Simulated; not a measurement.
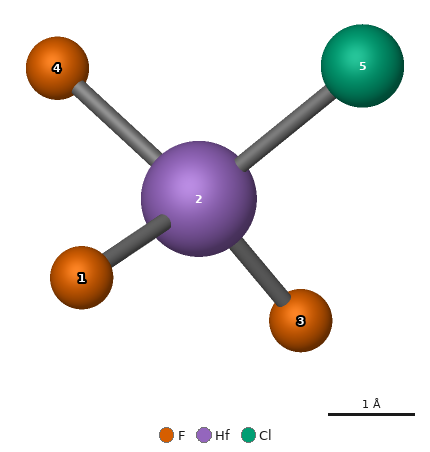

Starting structure of HfClF3 (coarse preliminary run). A ball-and-stick model, seen face on.

The start comes from a force field.

All numbers below come from an electronic-structure code, RKS PBE-D4/def2-SVP.

Input
```yaml
crystal:
  periodic: [false, false, false]
  atoms:
    - {symbol: F, position_ang: [-0.881900, -0.764800, 1.953100]}
    - {symbol: Hf, position_ang: [0.130300, -0.134700, 0.023800]}
    - {symbol: F, position_ang: [2.264900, -0.402900, -0.001900]}
    - {symbol: F, position_ang: [-1.455700, -1.199000, -1.481800]}
    - {symbol: Cl, position_ang: [-0.007600, 2.427800, -0.534600]}
basis:
  gaussian: {orbitals: def2-SVP}
hamiltonian: {xc: pbe, dispersion: d4}
relax: {f_tol: 0.03, max_steps: 200}
```

Command:
```bash
dft run in.yaml --threads 4 --pin off --events-out ev --progress --plain --max-ram 10444MiB
```

### Where does the relaxation end?

The largest move after the best rigid fit is that of F4, 0.53 Å. Largest moves by element: F 0.53 Å, Cl 0.30 Å, Hf 0.12 Å. Among the contacts that change: Hf2–F4 2.432 → 1.910 Å, F1–Hf2 2.268 → 1.910 Å, Hf2–Cl5 2.626 → 2.357 Å, Hf2–F3 2.152 → 1.910 Å. Bond angles that change, for instance: F3–Hf2–F4 125.8° → 108.9°, F1–Hf2–F4 96.5° → 109.0°, F3–Hf2–Cl5 99.9° → 110.0°. Over 5 geometry steps the energy falls by 100.7 kcal/mol. The largest force component goes from 4.4 to 0.018 eV/Å.

Step by step:

| step | E − E(0), kcal/mol | largest force component, eV/Å |
| --- | --- | --- |
| 0 | 0.00 | 4.3696 |
| 1 | -61.82 | 3.1782 |
| 2 | -94.12 | 1.5851 |
| 3 | -100.18 | 0.3849 |
| 4 | -100.64 | 0.1390 |
| 5 | -100.66 | 0.0183 |

The structure at the end:

```xyz
5

F    -0.6756   -0.5210    1.7331
Hf    0.0160   -0.0932    0.0049
F     1.8474   -0.6293   -0.0807
F    -0.9739   -1.0545   -1.3159
Cl   -0.1639    2.2244   -0.3828
```

The end point in the same view:

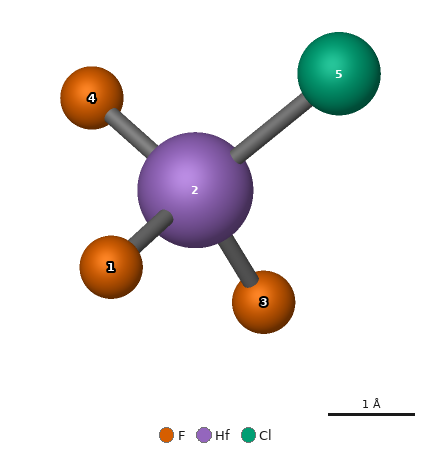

Run time: a run of the calculation behind this (5 atoms in its input) took 5.5 s of wall time on 4 threads of Arm Neoverse V2. The host was shared, and the program was a development build.
